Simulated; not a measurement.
**Pt: single-point calculation**

- system: Pt (Fm-3m, 1 atom in the cell)
- method: DFT, wPBEh (HSE06 as its authors compose it), plane waves (420 eV) with PAW, scalar-relativistic, no spin polarisation (unnamed code)

The geometry comes from this level: PBE.

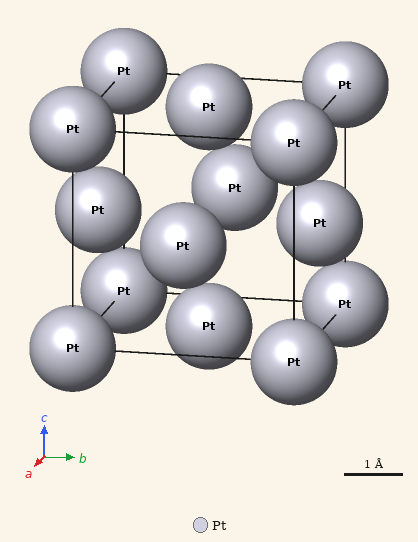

The input geometry (spheres-only view of the cell 4 times as large as that of the calculation, set on its symmetry axes, seen slightly off an axis).

### Input
```yaml
crystal:
  lattice:
    - [0.0, 1.9857786782, 1.9857786782]
    - [1.9857786782, 0.0, 1.9857786782]
    - [1.9857786782, 1.9857786782, 0.0]
  atoms:
    - { symbol: Pt, position: [0.0, 0.0, 0.0] }
hamiltonian:
  xc: wpbeh
  pseudopotentials:
    kind: paw
    paw:
      Pt: "pseudopotentials/Pt.paw"
basis:
  ecutwfc: 420
  fft_grid_basis: typed
kpoints:
  mp_grid: { grid: [7, 7, 7], shift: [0, 0, 0] }
magnetization:
  spin_polarized: false
scf:
  occupations: { method: fermi_dirac, width: 0.1 }
```

### The program's output
```
Engine: dft, x86_64-unknown-linux-gnu
Pseudopotentials: kind: paw
Pseudopotential: Pt, paw, valence charge 18, recommended cutoff 420 eV (normal), [file]
Functional definition: wPBEh
  parameter a = 0.25
  parameter omega = 0.11/bohr
  exchange = wpbe_x - a*pbe_x_sr(omega) + a*exact_x_sr(omega)
  correlation = pbe_c
Crystal: 1 atoms, lattice volume = 15.661 Å³
Basis set: ecut = 420 eV, 331 PW (Γ)
Bands: 13, of which v1, the nominal top of the filled ones, is band 9 counted from 1 (8 counted from 0)
Symmetry: 48 space group operations
Space group: Fm-3m (ITA 225), of the structure as read, at distance tolerance 2.5e-5 Å
k-points: 20 of 343
Non-local potential: Pt, projectors of the file, l = 0: 3, l = 1: 2, l = 2: 2, l = 3: 1
PAW form: soft (Blöchl's): semilocal exchange-correlation on the pseudo side does not see the compensation charge
PAW frozen core: Pt, regenerated for the run's functional, and the local potential with it (the file was generated under x = pbe(κ = 0.804, μ = 0.2195149727645171), c = pbe(β = 0.06672455060314922))
PAW one-centre angular grid: Pt, 590 points (default); XC on 64 Gauss nodes
Initial density: superposition of atomic densities (neutral atoms: chi_scale 0, normalization atom), corrected by the library's trained network
Initial wavefunctions: pseudopotential atomic-orbital guess
Functional: x = wpbeh, c = pbe(β = 0.06672455060314922), warm-up for x = wpbeh + 0.25 (exact − pbe) at short range (hse, ω = 0.20786987370883472 Å⁻¹), c = pbe(β = 0.06672455060314922); HSE06 as its authors and Libxc compose it (pw.x's `hse`: `xc: hse06`)
SCF iter   1: F=—  HF=-12511.770519 eV  |F-HF|=—  |Δ(HF+E_count)|=         —  Δρ=7.11e-3  dr2=3.61e-3  ethr=1.77e-3  ⟨swp⟩=6.8  Hψ=1096  notcnv=0
preconditioner: auto → none  [metal: Δε(μ)=0.041 eV  Ē_g=13.788 eV  σ=0.100 eV  W_gap=0.10  n_scr=8 (ndim 8)  ℏωp=29.7 eV  f_vac=0.000  D(μ)=1.98/eV (n_scr^D=26)  sad-step TF]
SCF iter   2: F=—  HF=-12511.770130 eV  |F-HF|=—  |Δ(HF+E_count)|=   3.89e-4  Δρ=3.34e-3  dr2=6.21e-4  ethr=2.00e-5  ⟨swp⟩=3.0  Hψ=519  notcnv=0
iter 3 solved again at ethr=4.22e-8 eV; its pass at ethr=3.45e-6 eV (dr2=7.60e-6 eV) is discarded
SCF iter   3: F=—  HF=-12511.770208 eV  |F-HF|=—  |Δ(HF+E_count)|=   7.82e-5  Δρ=4.29e-4  dr2=7.45e-6  ethr=4.22e-8  ⟨swp⟩=2.9  Hψ=1075  notcnv=0
SCF iter   4: F=—  HF=-12511.770225 eV  |F-HF|=—  |Δ(HF+E_count)|=   1.69e-5  Δρ=6.86e-5  dr2=5.43e-7  ethr=4.14e-8  ⟨swp⟩=3.0  Hψ=586  notcnv=0
SCF iter   5: F=—  HF=-12511.770225 eV  |F-HF|=—  |Δ(HF+E_count)|=   1.01e-8  Δρ=6.77e-6  dr2=5.24e-9  ethr=3.02e-9  ⟨swp⟩=3.0  Hψ=560  notcnv=0
SCF iter   6: F=-12511.770225 eV  HF=-12511.770225 eV  |F-HF|=2.36e-11  |Δ(HF+E_count)|=   1.36e-9  Δρ=1.20e-6  dr2=9.30e-11  ethr=2.91e-11  ⟨swp⟩=3.0  Hψ=587  notcnv=0
SCF 1 converged in 6 iterations: F = -12511.770225 eV  dr2 = 9.30e-11
  greatest PAW one-centre occupation: 1.000 electrons in one spin orbital (limit 2), on the Pt atom at site 0 (counted from 0), in its partial waves of l = 0
Initial density: handed on by an earlier stage of this run
Initial wavefunctions: those handed on with the density
Functional: x = wpbeh + 0.25 (exact − pbe) at short range (hse, ω = 0.20786987370883472 Å⁻¹), c = pbe(β = 0.06672455060314922); HSE06 as its authors and Libxc compose it (pw.x's `hse`: `xc: hse06`)
Exchange kernel: α = 0.2500, screened, ω = 0.2079 Å⁻¹, Wigner–Seitz truncation, v(0) = 1043.4733 eV·Å³, q-mesh 7×7×7, nearest image of the exchange supercell L = 19.66 Å, pair-density grid 12×12×12, without the augmentation charges, whose exchange is taken in its separable form by FFT convolution over the k-point mesh (sized by the pseudopotential files, 16×16×16 at the most), smooth part of the exact exchange by density-matrix convolution
Frozen-core exchange: fock
iter 1 solved again at ethr=6.32e-5 eV; its pass at ethr=1.00e-1 eV (dr2=1.14e-2 eV) is discarded
SCF iter   1: F=—  HF=-12513.872969 eV  |F-HF|=—  |Δ(HF+E_count)|=         —  Δρ=1.17e-2  dr2=1.26e-2  ethr=6.32e-5  ⟨swp⟩=3.4  Hψ=1094  notcnv=0
preconditioner: auto → none  [metal: Δε(μ)=0.179 eV  Ē_g=15.453 eV  σ=0.100 eV  W_gap=0.42  n_scr=8 (ndim 8)  ℏωp=29.7 eV  f_vac=0.000  D(μ)=1.35/eV (n_scr^D=14)]
SCF iter   2: F=—  HF=-12513.868690 eV  |F-HF|=—  |Δ(HF+E_count)|=   4.28e-3  Δρ=4.87e-3  dr2=2.41e-3  ethr=6.32e-5  ⟨swp⟩=3.0  Hψ=543  notcnv=0
SCF iter   3: F=—  HF=-12513.875117 eV  |F-HF|=—  |Δ(HF+E_count)|=   6.43e-3  Δρ=3.94e-3  dr2=8.74e-4  ethr=5.41e-6  ⟨swp⟩=3.0  Hψ=520  notcnv=0
SCF iter   4: F=—  HF=-12513.874862 eV  |F-HF|=—  |Δ(HF+E_count)|=   2.55e-4  Δρ=1.24e-3  dr2=1.22e-4  ethr=3.78e-6  ⟨swp⟩=2.0  Hψ=455  notcnv=0
SCF iter   5: F=—  HF=-12513.875167 eV  |F-HF|=—  |Δ(HF+E_count)|=   3.05e-4  Δρ=5.58e-4  dr2=1.95e-5  ethr=2.60e-7  ⟨swp⟩=3.0  Hψ=538  notcnv=0
SCF iter   6: F=-12513.875161 eV  HF=-12513.875161 eV  |F-HF|=1.29e-7  |Δ(HF+E_count)|=   5.56e-6  Δρ=1.11e-4  dr2=4.46e-6  ethr=8.53e-8  ⟨swp⟩=3.0  Hψ=577  notcnv=0
SCF 2 stopped early in 6 iterations: F = -12513.875161 eV  dr2 = 4.46e-6
hybrid outer 1: dexx = +8.510e-3 eV, tail = 2.84e-5 eV
Exchange kernel: α = 0.2500, screened, ω = 0.2079 Å⁻¹, Wigner–Seitz truncation, v(0) = 1043.4733 eV·Å³, q-mesh 7×7×7, nearest image of the exchange supercell L = 19.66 Å, pair-density grid 12×12×12, without the augmentation charges, whose exchange is taken in its separable form by FFT convolution over the k-point mesh (sized by the pseudopotential files, 16×16×16 at the most), smooth part of the exact exchange by density-matrix convolution
Frozen-core exchange: fock
SCF iter   1: F=—  HF=-12513.875155 eV  |F-HF|=—  |Δ(HF+E_count)|=         —  Δρ=1.81e-4  dr2=1.33e-6  ethr=7.89e-7  ⟨swp⟩=3.4  Hψ=638  notcnv=0
preconditioner: auto → none  [insulator: Δε(μ)=0.250 eV  Ē_g=15.434 eV  σ=0.100 eV  W_gap=0.55  n_scr=8 (ndim 8)  ℏωp=29.7 eV  f_vac=0.000  D(μ)=1.10/eV (n_scr^D=14)]
iter 2 solved again at ethr=2.75e-10 eV; its pass at ethr=6.20e-9 eV (dr2=4.95e-8 eV) is discarded
SCF iter   2: F=—  HF=-12513.875155 eV  |F-HF|=—  |Δ(HF+E_count)|=   3.56e-7  Δρ=4.28e-5  dr2=2.25e-7  ethr=2.75e-10  ⟨swp⟩=2.0  Hψ=1024  notcnv=0
SCF iter   3: F=-12513.875156 eV  HF=-12513.875156 eV  |F-HF|=2.08e-8  |Δ(HF+E_count)|=   7.76e-7  Δρ=2.58e-5  dr2=4.18e-8  ethr=2.73e-10  ⟨swp⟩=3.0  Hψ=647  notcnv=0
SCF 3 converged in 3 iterations: F = -12513.875156 eV  dr2 = 4.18e-8
```

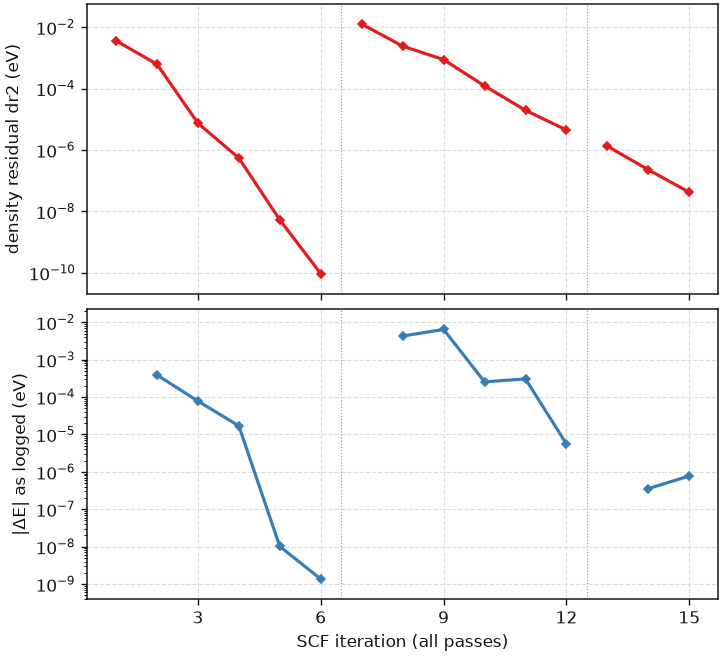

Convergence of the self-consistent field: density residual dr2 and size of the energy change against the SCF iteration. The run starts with a semilocal functional; after that each stretch between dotted lines is one SCF of the hybrid functional between two exact rebuilds of the exchange operator by the outer loop. Early passes are stopped at a loose threshold. The passes take 6, 6 and 3 iterations.

```
hybrid outer 2: dexx = +1.265e-6 eV, tail = 1.16e-7 eV, Δε = 4.06e-3 eV (about 2.69e-4 eV left of the loop's levels)
hybrid SCF converged: 2 outer / 9 inner (+6 warm-up), last move |dexx| = 1.26e-6 eV, tail = 1.16e-7 eV
Stability not checked: this state was not tested for a lower state beside it, because the functional holds exact exchange (a hybrid, or Hartree-Fock), whose exchange loop this test does not read (fock_operator; see scf.lower_state_search)
Free energy (F): -12513.875156 eV
Frozen-core exchange: fock
Harris-Foulkes:  -12513.875156 eV  (|F-HF|=2.08e-8)
Internal energy: -12513.837701 eV  (E = F + TS)
E sigma→0 (E₀):  -12513.856428 eV
Entropy (-TS):   -0.037455 eV (-37.455 meV/atom)
Fermi energy:    21.900180 eV
--- Per-component energies (eV) ---
  E_band       = -183.562477
  E_kinetic    = 637.486656
  E_local      = -1512.459463  (includes V_loc(G=0)·N_el)
  E_nonlocal   = 201.195066
  E_hartree    = 560.757005
  E_xc         = -207.892535
  E_vxc        = -238.473521  (∫ρ·V_xc dr)
  E_exx        = -63.606761  (= α·E_x^exact, valence–valence)
  E_paw        = -9434.244666  (= ΣΔE_a)
  E_vpaw       = -265.605766  (= ΣTr[D̂ρ^β])
  E_aug_tail   = 0.000205  (compensation charges beyond the density's cutoff)
  E_ewald      = -2692.974561
  E_core_change = -2.098648  (= ΣΔE_core)
  E_smearing   = -0.037455  (= −TS)
  E_closure    = -0.000000  (closes the sum)
  Σ components = -12513.875156   (vs F -12513.875156, Δ=0.00e0)
--- Band table (eV; the first three rows and the last of 20) ---
  k-point 0: bands = ["-80.6160", "-33.3300", "-33.3300", "-33.3300", "11.2953", "17.6841", "17.6841", "17.6841", "19.6860", "19.6860", "37.6609"]
  k-point 1: bands = ["-80.6097", "-33.4270", "-33.3463", "-33.3463", "12.1488", "17.4113", "17.9683", "17.9683", "19.6099", "19.6099", "38.7511"]
  k-point 2: bands = ["-80.5954", "-33.6449", "-33.3829", "-33.3829", "13.7870", "17.8159", "17.9312", "17.9312", "20.3396", "20.3396", "34.9840"]
  k-point 19: bands = ["-80.5719", "-33.6981", "-33.6684", "-33.5145", "15.6363", "16.4142", "17.6215", "19.5697", "22.0402", "28.6384", "30.6742"]
  guard bands above this table: 2 of the run's 13 bands. The solve was not asked for them (output.publish_guard_bands: true or output.eigenvalues: true publishes all)
```

### Results in brief

| quantity | value |
| --- | --- |
| outcome | converged |
| space group (tolerance 0.01 Å) | Fm-3m (225) |
| electrons treated | 18 |
| free energy | −12513.8752 eV |
| Fermi energy | 21.900 eV |
| hardware | 4 threads of an x86-64 CPU, shared host |
| wall time | 3.5 s (CPU time 9 s) |
| peak memory | 0.83 GiB |

### Remarks

Spin–orbit coupling is left out, which matters for Pt.
